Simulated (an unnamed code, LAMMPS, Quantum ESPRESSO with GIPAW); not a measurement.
# NMR parameters of a model of lanthanum aluminosilicate glass, Si5La4Al2CaO20, part 2 of 3

LAMMPS, the unnamed code and Quantum ESPRESSO with GIPAW; PBE.

So far. Step 1 (A classical quench): After the quench: divalent ions replaced, three for two, by La3.

### 2. DFT relaxation (continued)

Level of this step: DFT, PBE, plane waves, PAW, scalar-relativistic, relaxation; PAW set soft_1 (unnamed code).

Relaxation path (22 of 46):

```
step  energy less that of the first step (eV)  largest force component (eV/Å)  pressure (GPa)  volume (Å³)
   1                                   0.0000                          3.4377            4.99       463.76
   3                                  -3.2126                          1.0088            2.37       466.13
   5                                  -3.8775                          0.5905            0.44       473.55
   7                                  -3.7667                          0.5574           -0.50       468.70
  10                                  -4.0096                          0.1166            0.03       471.64
  12                                  -4.0200                          0.1056           -0.06       471.25
  14                                  -4.0292                          0.0950            0.05       470.01
  16                                  -4.0566                          0.1830           -0.30       467.44
  18                                  -4.0251                          0.4279            0.13       462.20
  20                                  -4.0917                          0.2054           -0.13       466.10
  22                                  -4.0967                          0.1454           -0.20       468.02
  25                                  -4.1069                          0.0623           -0.09       467.47
 27*                                  -4.2044                          0.0244            0.25       467.41
  29                                  -4.2293                          0.4311           -0.42       477.88
  31                                  -4.0180                          0.7266            0.52       479.25
  33                                  -4.2841                          0.2016            0.18       477.93
  35                                  -4.2968                          0.1329           -0.08       480.34
  37                                  -4.3073                          0.0709           -0.02       480.00
 40*                                  -4.4037                          0.0389            0.19       479.95
  42                                  -4.4086                          0.3076           -0.30       482.22
  44                                  -4.4350                          0.1564           -0.07       482.28
 46*                                  -4.4517                          0.0380            0.01       482.01
```

Relaxation steps marked * repeat the geometry before them on a plane-wave basis chosen anew for their cell, so energy and pressure can jump there. Other such steps can lie between the rows shown. Relaxation steps 7, 13, 18, 31, 38, 42, 44 were tried and not accepted.

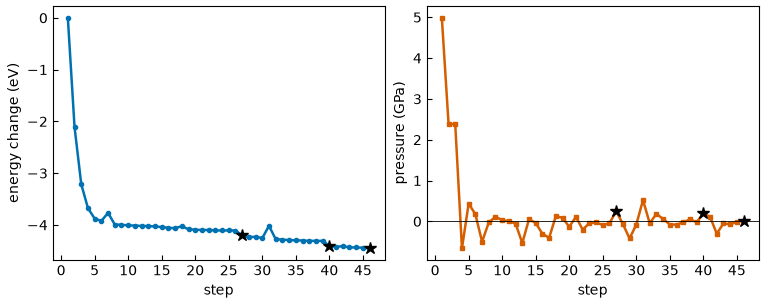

Energy and pressure along the relaxation. Stars mark steps on a basis chosen anew.

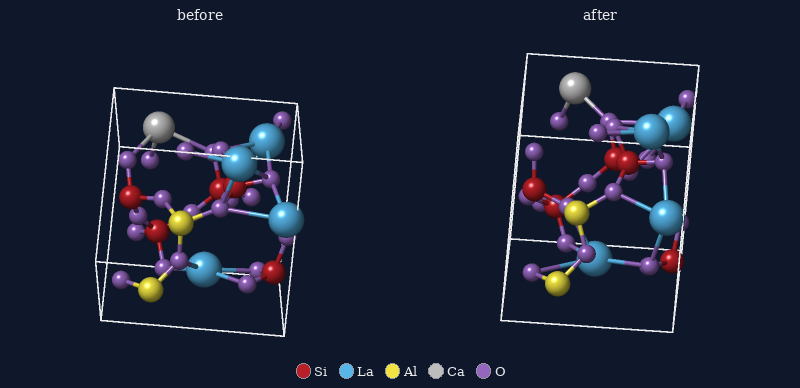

Before and after, at one scale.

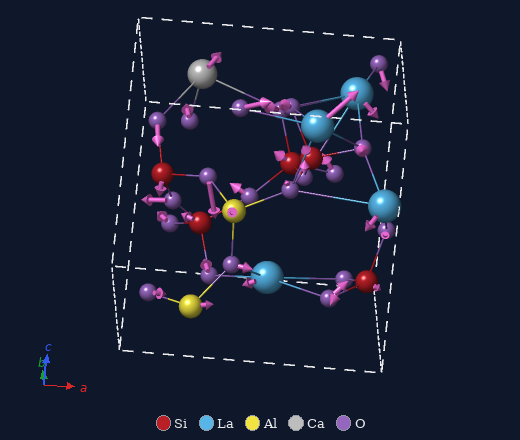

Displacements in the relaxation, scaled, measured against the changing cell; the longest in the cell stands for 1.21 Å.

```
     cell as run  before  after   change
           a (Å)   7.740  7.296   -5.7 %
           b (Å)   7.740  8.507   +9.9 %
           c (Å)   7.740  8.006   +3.4 %
           α (°)   90.00  78.57  -12.7 %
           β (°)   90.00  90.37   +0.4 %
           γ (°)   90.00  81.97   -8.9 %
volume (Å³/atom)   14.49  15.06   +3.9 %
```

The atoms that moved most (Å, as changes of fractional coordinates times the final cell):

```
atom      dx      dy      dz  length
 O27   0.299   0.311  -1.132   1.211
 La7   0.766  -0.023   0.861   1.153
 O31   0.649  -0.537   0.405   0.935
 O23  -0.667   0.431  -0.191   0.816
 O14   0.027  -0.705  -0.367   0.795
 O18  -0.396  -0.577   0.261   0.747
Ca12   0.341   0.553   0.278   0.707
 O16  -0.252  -0.610   0.245   0.704
```

Final coordinates:

```
Si La Al Ca O
1.0
     7.27512    0.55421   -0.05505
     0.55421    8.44843    0.82451
    -0.05505    0.82451    7.96374
Si La Al Ca O
5 4 2 1 20
Direct
  0.64900 0.32114 0.75186
  0.25145 0.75866 0.29676
  0.11862 0.48198 0.50359
  0.57394 0.70159 0.59793
  0.95548 0.33626 0.23305
  0.90699 0.04891 0.59076
  0.77022 0.03158 0.05451
  0.88833 0.62120 0.84586
  0.50488 0.42303 0.17923
  0.30764 0.09882 0.17441
  0.38033 0.17821 0.52642
  0.29675 0.88110 0.88463
  0.85646 0.22084 0.81342
  0.09734 0.49369 0.69884
  0.15748 0.94810 0.22819
  0.54869 0.33339 0.93062
  0.42021 0.74718 0.43928
  0.51391 0.71577 0.78964
  0.15061 0.29136 0.13978
  0.82084 0.49509 0.12652
  0.45800 0.14175 0.32668
  0.32898 0.67648 0.13917
  0.08261 0.66574 0.38272
  0.98008 0.36677 0.43128
  0.65818 0.49976 0.62564
  0.95335 0.87271 0.87162
  0.32308 0.39588 0.45995
  0.83170 0.18670 0.26456
  0.58217 0.18642 0.64851
  0.22008 0.05835 0.62314
  0.46121 0.01581 0.03462
  0.75304 0.79934 0.56470
```

### 3. Field gradients

Quadrupolar couplings follow from the ground-state density, with its shape near the nuclei restored by PAW, so they come from a single point.

This step: DFT, PBE, plane waves, PAW, scalar-relativistic, field gradients; PAW set soft_1, on the relaxed atoms.

Input file input.yaml:

```yaml
crystal:
  lattice:
    - [7.27512086, 0.55420549, -0.05505128]
    - [0.55420549, 8.44842684, 0.82450566]
    - [-0.05505128, 0.82450566, 7.96373972]
  atoms:
    - { symbol: Si, position: [0.64900236, 0.32114215, 0.75186391] }
    - { symbol: Si, position: [0.25145422, 0.75866066, 0.29675995] }
[... 24 atom lines left out ...]
    - { symbol: O, position: [0.32307818, 0.39588055, 0.45995465] }
    - { symbol: O, position: [0.83169635, 0.18670401, 0.2645609] }
    - { symbol: O, position: [0.58216651, 0.18642109, 0.64851413] }
    - { symbol: O, position: [0.22007723, 1.05834734, 0.62314308] }
    - { symbol: O, position: [0.46120543, 0.01580947, 1.03461627] }
    - { symbol: O, position: [0.75304398, 0.79934466, 0.56470144] }
  symmetry: { detect: false }
kpoints:
  mp_grid: { grid: [2, 2, 2] }
scf:
  occupations: { method: fixed }
hamiltonian:
  xc: pbe
  pseudopotentials: { kind: paw, frozen_core: stored, paw: { folder: soft_1 } }
output:
  forces: true
  stress: true
  efg:
    quadrupole_moments_barn: { La: 0.206, Al: 0.1466, Ca: -0.0408, O: -0.02558 }
  write_density: true
  write_potential: true
  elf: true
  volumetric_format: npy
```

Started as:

```bash
dft run input.yaml --threads 4 --pin off --max-ram 14336MiB --backend cpu --events-out ev --progress --plain --runs-dir out
```

Numbers of over 12 decimals in the logs are rounded to 6 here.

The program printed:

```text
[... set-up, SCF cycles and energies left out ...]
--- PAW observables at the nuclei: V_zz in 10²¹ V/m², potentials from the cell's mean, atoms counted from 1 ---
  atom   1  Si V_zz =    +1.482839   η = 0.8173   by run symmetry: not_imposed
            electrostatic potential = -1357.822621 V   contact ρ = none
  atom   2  Si V_zz =    +1.849429   η = 0.5410   by run symmetry: not_imposed
            electrostatic potential = -1357.585337 V   contact ρ = none
  atom   3  Si V_zz =    -3.364378   η = 0.4064   by run symmetry: not_imposed
            electrostatic potential = -1357.985241 V   contact ρ = none
  atom   4  Si V_zz =    +3.388977   η = 0.3429   by run symmetry: not_imposed
            electrostatic potential = -1357.789727 V   contact ρ = none
  atom   5  Si V_zz =    +1.462546   η = 0.7916   by run symmetry: not_imposed
            electrostatic potential = -1357.757801 V   contact ρ = none
  atom   6  La V_zz =   +13.327167   η = 0.8397   by run symmetry: not_imposed   C_q = +66.3834 MHz
            electrostatic potential = -9872.120735 V   contact ρ = none
  atom   7  La V_zz =   +17.992550   η = 0.4486   by run symmetry: not_imposed   C_q = +89.6219 MHz
            electrostatic potential = -9871.887175 V   contact ρ = none
  atom   8  La V_zz =   +19.816747   η = 0.6334   by run symmetry: not_imposed   C_q = +98.7084 MHz
            electrostatic potential = -9872.510421 V   contact ρ = none
  atom   9  La V_zz =   +21.524844   η = 0.6013   by run symmetry: not_imposed   C_q = +107.2165 MHz
            electrostatic potential = -9871.998609 V   contact ρ = none
  atom  10  Al V_zz =    +3.195704   η = 0.4046   by run symmetry: not_imposed   C_q = +11.3280 MHz
            electrostatic potential = -1228.972729 V   contact ρ = none
  atom  11  Al V_zz =    -2.664238   η = 0.9176   by run symmetry: not_imposed   C_q = -9.4441 MHz
            electrostatic potential = -1229.285098 V   contact ρ = none
  atom  12  Ca V_zz =    -2.404206   η = 0.3821   by run symmetry: not_imposed   C_q = +2.3718 MHz
            electrostatic potential = -2215.479589 V   contact ρ = none
  atom  13  O  V_zz =    +3.866598   η = 0.2186   by run symmetry: not_imposed   C_q = -2.3916 MHz
            electrostatic potential = -622.671005 V   contact ρ = none
  atom  14  O  V_zz =    +5.215638   η = 0.2576   by run symmetry: not_imposed   C_q = -3.2260 MHz
            electrostatic potential = -623.065096 V   contact ρ = none
  atom  15  O  V_zz =    +5.176343   η = 0.6389   by run symmetry: not_imposed   C_q = -3.2017 MHz
            electrostatic potential = -621.922335 V   contact ρ = none
  atom  16  O  V_zz =    +5.209582   η = 0.3312   by run symmetry: not_imposed   C_q = -3.2222 MHz
            electrostatic potential = -622.569823 V   contact ρ = none
  atom  17  O  V_zz =   +10.886573   η = 0.0310   by run symmetry: not_imposed   C_q = -6.7336 MHz
            electrostatic potential = -621.544667 V   contact ρ = none
  atom  18  O  V_zz =    +4.912964   η = 0.9020   by run symmetry: not_imposed   C_q = -3.0388 MHz
            electrostatic potential = -623.077675 V   contact ρ = none
  atom  19  O  V_zz =    +7.109924   η = 0.4504   by run symmetry: not_imposed   C_q = -4.3976 MHz
            electrostatic potential = -621.910192 V   contact ρ = none
  atom  20  O  V_zz =    +4.775270   η = 0.3847   by run symmetry: not_imposed   C_q = -2.9536 MHz
            electrostatic potential = -622.227712 V   contact ρ = none
  atom  21  O  V_zz =    -3.524603   η = 0.7861   by run symmetry: not_imposed   C_q = +2.1800 MHz
            electrostatic potential = -622.742606 V   contact ρ = none
  atom  22  O  V_zz =    +4.836372   η = 0.3304   by run symmetry: not_imposed   C_q = -2.9914 MHz
            electrostatic potential = -622.501051 V   contact ρ = none
  atom  23  O  V_zz =    +7.792597   η = 0.5953   by run symmetry: not_imposed   C_q = -4.8199 MHz
            electrostatic potential = -621.951450 V   contact ρ = none
  atom  24  O  V_zz =    +7.956425   η = 0.7098   by run symmetry: not_imposed   C_q = -4.9212 MHz
            electrostatic potential = -621.611419 V   contact ρ = none
  atom  25  O  V_zz =    +9.620768   η = 0.2213   by run symmetry: not_imposed   C_q = -5.9507 MHz
            electrostatic potential = -621.633084 V   contact ρ = none
  atom  26  O  V_zz =    +1.479156   η = 0.9599   by run symmetry: not_imposed   C_q = -0.9149 MHz
            electrostatic potential = -622.801319 V   contact ρ = none
  atom  27  O  V_zz =    -5.556339   η = 0.7367   by run symmetry: not_imposed   C_q = +3.4367 MHz
            electrostatic potential = -622.324935 V   contact ρ = none
  atom  28  O  V_zz =    +3.629182   η = 0.3900   by run symmetry: not_imposed   C_q = -2.2447 MHz
            electrostatic potential = -622.241422 V   contact ρ = none
  atom  29  O  V_zz =    +6.105004   η = 0.4122   by run symmetry: not_imposed   C_q = -3.7761 MHz
            electrostatic potential = -621.975102 V   contact ρ = none
  atom  30  O  V_zz =    +2.902204   η = 0.1959   by run symmetry: not_imposed   C_q = -1.7951 MHz
            electrostatic potential = -623.110072 V   contact ρ = none
  atom  31  O  V_zz =    +3.520945   η = 0.3596   by run symmetry: not_imposed   C_q = -2.1778 MHz
            electrostatic potential = -623.174244 V   contact ρ = none
  atom  32  O  V_zz =    +5.859224   η = 0.6336   by run symmetry: not_imposed   C_q = -3.6241 MHz
            electrostatic potential = -622.890438 V   contact ρ = none
--- Band table (eV; the first three rows and the last of 8) ---
[...]
```

Wall time 18 s (4 threads of Arm Neoverse V2, shared host); peak memory 1.7 GiB; 70 s of CPU time.

The largest coupling is 107.2 MHz, on La9 (La[7]).

### 4. The SCF step for GIPAW

gipaw.x reads the ground state of pw.x, so the SCF is repeated there with files that carry the core reconstruction and a tight threshold. One k-point at (¼, ¼, ¼) stands for the zone, which converges faster than Γ at the same cost.

A patched development version of Quantum ESPRESSO. The PAW files were made with ld1.x from the pslibrary 1.0.0 recipes, with GIPAW reconstruction switched on.

Input file scf.in:

```
&control
  calculation = 'scf'
  prefix = 'x'
  outdir = './tmp/'
  pseudo_dir = './'
/
&system
  ibrav = 0
  nat = 32
  ntyp = 5
  ecutwfc = 75
  ecutrho = 540
  nbnd = 100
  nosym = .true.
/
&electrons
  conv_thr = 1.0d-09
  mixing_beta = 0.7
  electron_maxstep = 100
/
ATOMIC_SPECIES
  Si 28.085 Si.pbe-n-kjpaw_psl.1.0.0-gipaw.UPF
  La 138.905 La.pbe-spfn-kjpaw_psl.1.0.0-gipaw.UPF
  Al 26.982 Al.pbe-n-kjpaw_psl.1.0.0-gipaw.UPF
  Ca 40.078 Ca.pbe-spn-kjpaw_psl.1.0.0-gipaw.UPF
  O 15.999 O.pbe-n-kjpaw_psl.1.0.0-gipaw.UPF
CELL_PARAMETERS angstrom
  7.27512086 0.55420549 -0.05505128
  0.55420549 8.44842684 0.82450566
  -0.05505128 0.82450566 7.96373972
ATOMIC_POSITIONS crystal
  Si 0.64900236 0.32114215 0.75186391
  Si 0.25145422 0.75866066 0.29675995
  Si 0.11862440 0.48198427 0.50358772
  Si 0.57393601 0.70158982 0.59793269
  Si 0.95547868 0.33626026 0.23305031
  La 0.90698571 0.04890676 0.59075636
  La 0.77022407 0.03157562 1.05451209
  La 0.88832561 0.62120211 0.84585799
  La 0.50488114 0.42303129 0.17923084
  Al 0.30764383 0.09882153 0.17440800
  Al 0.38032732 0.17821427 0.52642065
  Ca 0.29675270 0.88109778 0.88462597
  O 0.85645953 0.22084121 0.81341906
  O 0.09733681 0.49369057 0.69884079
  O 0.15747925 0.94809537 0.22819297
  O 0.54869355 0.33339421 0.93061618
  O 0.42020782 0.74718453 0.43928280
  O 0.51391469 0.71577389 0.78964019
  O 0.15060555 0.29136081 0.13978325
  O 0.82083857 0.49509053 0.12652468
  O 0.45799926 0.14174668 0.32668339
  O 0.32897618 0.67647795 0.13917131
  O 0.08260817 0.66574155 0.38272421
  O 0.98008015 0.36676977 0.43127521
  O 0.65817778 0.49976312 0.62564330
  O 0.95334795 0.87271120 0.87162370
  O 0.32307818 0.39588055 0.45995465
  O 0.83169635 0.18670401 0.26456090
  O 0.58216651 0.18642109 0.64851413
  O 0.22007723 1.05834734 0.62314308
  O 0.46120543 0.01580947 1.03461627
  O 0.75304398 0.79934466 0.56470144
K_POINTS crystal
  1
  0.25 0.25 0.25 1
```

Started as:

```bash
mpirun -np 4 pw.x -in scf.in > scf.out
```

The program printed:

```text
bravais-lattice index     =            0
     lattice parameter (alat)  =      13.7882  a.u.
     unit-cell volume          =    3252.7668 (a.u.)^3
     number of atoms/cell      =           32
     number of atomic types    =            5
     number of electrons       =       200.00
     number of Kohn-Sham states=          100
     kinetic-energy cutoff     =      75.0000  Ry
     charge density cutoff     =     540.0000  Ry
     scf convergence threshold =      1.0E-09
     mixing beta               =       0.7000
     number of iterations used =            8  plain     mixing
     Exchange-correlation= SLA-PW-PBX-PBC
                           (   1   4   3   4   0   0   0)
[...]
Si                4.00    28.08500     Si( 1.00)
     La               11.00   138.90500     La( 1.00)
     Al                3.00    26.98200     Al( 1.00)
     Ca               10.00    40.07800     Ca( 1.00)
     O                 6.00    15.99900     O ( 1.00)

     No symmetry found
[...]
number of k points=     1
[...]
Dense  grid:   689153 G-vectors     FFT dimensions: ( 108, 120, 120)

     Smooth grid:   285447 G-vectors     FFT dimensions: (  80,  90,  90)

     Check: negative core charge=   -0.000001

     Initial potential from superposition of free atoms

     starting charge     199.8687, renormalised to     200.0000
     Starting wfcs are  196 randomized atomic wfcs

     Self-consistent Calculation

     iteration #  1     ecut=    75.00 Ry     beta= 0.70
     Davidson diagonalization with overlap
     ethr =  1.00E-02,  avg # of iterations =  2.0

     total energy              =   -3110.21113187 Ry
     estimated scf accuracy    <      10.86197967 Ry

     iteration #  2     ecut=    75.00 Ry     beta= 0.70
     Davidson diagonalization with overlap
     ethr =  5.43E-03,  avg # of iterations =  6.0

     total energy              =   -3114.68585411 Ry
     estimated scf accuracy    <      10.37064803 Ry

     iteration #  3     ecut=    75.00 Ry     beta= 0.70
     Davidson diagonalization with overlap
     ethr =  5.19E-03,  avg # of iterations =  2.0

     total energy              =   -3113.87756004 Ry
     estimated scf accuracy    <       2.66388863 Ry

     iteration #  4     ecut=    75.00 Ry     beta= 0.70
     Davidson diagonalization with overlap
     ethr =  1.33E-03,  avg # of iterations =  7.0

     total energy              =   -3116.92903855 Ry
     estimated scf accuracy    <       2.59967070 Ry

     iteration #  5     ecut=    75.00 Ry     beta= 0.70
     Davidson diagonalization with overlap
     ethr =  1.30E-03,  avg # of iterations =  1.0

     total energy              =   -3116.11231359 Ry
     estimated scf accuracy    <       2.05231473 Ry

     iteration #  6     ecut=    75.00 Ry     beta= 0.70
     Davidson diagonalization with overlap
     ethr =  1.03E-03,  avg # of iterations =  2.0

     total energy              =   -3115.83363584 Ry
     estimated scf accuracy    <       0.53706247 Ry

[...]
c_bands:  4 eigenvalues not converged
[...]
total energy              =   -3116.49829612 Ry
[...]
iteration # 42     ecut=    75.00 Ry     beta= 0.70
     Davidson diagonalization with overlap
     ethr =  9.61E-13,  avg # of iterations =  2.0

     total energy              =   -3116.49829612 Ry
     estimated scf accuracy    <          1.4E-09 Ry

     iteration # 43     ecut=    75.00 Ry     beta= 0.70
     Davidson diagonalization with overlap
     ethr =  7.08E-13,  avg # of iterations =  7.0

     total energy              =   -3116.49829612 Ry
     estimated scf accuracy    <          1.3E-09 Ry

     iteration # 44     ecut=    75.00 Ry     beta= 0.70
     Davidson diagonalization with overlap
     ethr =  6.47E-13,  avg # of iterations =  1.0

     End of self-consistent calculation
     [one-electron energies left out]

!    total energy              =   -3116.49829612 Ry
     total all-electron energy =    -76194.533425 Ry
     estimated scf accuracy    <          9.5E-10 Ry

     The total energy is the sum of the following terms:
     one-electron contribution =    -384.99834210 Ry
     hartree contribution      =     311.18317611 Ry
     xc contribution           =    -492.15913414 Ry
     ewald contribution        =    -717.09609449 Ry
     one-center paw contrib.   =   -1833.42790149 Ry

     convergence has been achieved in  44 iterations
[...]
JOB DONE.
```

[end of part 2 of 3]

[Banner, clock, file and message-heading lines were taken out of the pw.x and gipaw.x logs.]

[Logs are printed without paths, hosts, clocks, repeated set-up lines and the standing remarks that a program may print on its own settings, such as how far it seeks lower states.]

[Hosts, paths, dates, database ids (printed as entryN), source tags and the programs' standing remarks are cut or masked in the printed files.]

[Where a shifted k mesh is named, it is that of the shielding runs; field gradients and relaxations by the unnamed code can have run on the unshifted mesh.]

[This study's Quantum ESPRESSO runs used a patched development version (8.0dev).]
